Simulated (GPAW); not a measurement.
# Band structure of SnSe

A single layer of SnSe with a hexagonal cell, 1.6 Å from its lowest to its highest nuclei, with a = 3.766 Å in the plane. The bands below were computed with LDA in GPAW (a plane-wave cutoff of 450 eV). Dots are the computed points. Zero is the top of the valence band.

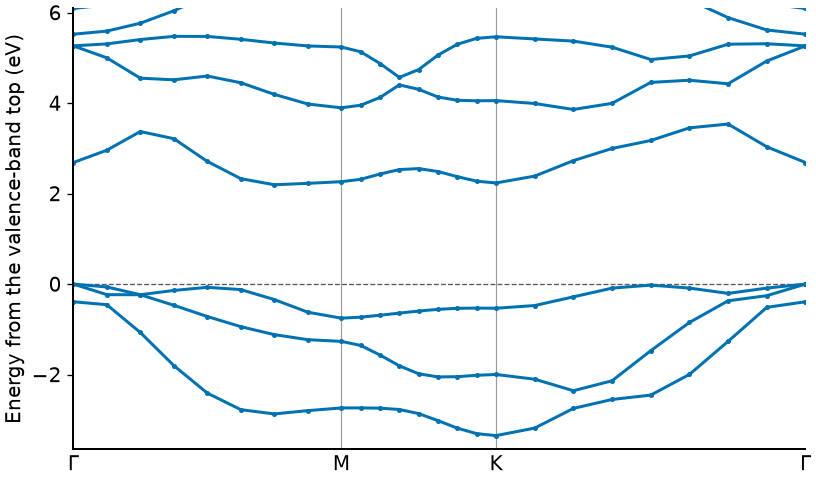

**Where on the path is the highest filled state?** At Γ.

**Where does the lowest empty state lie?** Between M and Γ (about 25 % of the way from M).

**Is the gap on this path direct, and how large is it?** Indirect, 2.19 eV; the smallest vertical gap is 2.45 eV.

LDA as a rule gives too small a gap, so the measured one is probably larger. Spin–orbit coupling is left out.

Measured cost of this study's runs, whether or not they are used above (GPAW, LDA, SnSe, 2 atoms, cutoff 450 eV), all on 4 MPI ranks of Arm Neoverse V1, shared host:

| run | k-mesh | wall time |
| --- | --- | --- |
| SCF | 9×9×1 | 5.6 s |
| bands | – | 7.9 s |

Each time is that of one step. Some steps read the files of earlier runs, which need not all be listed here.
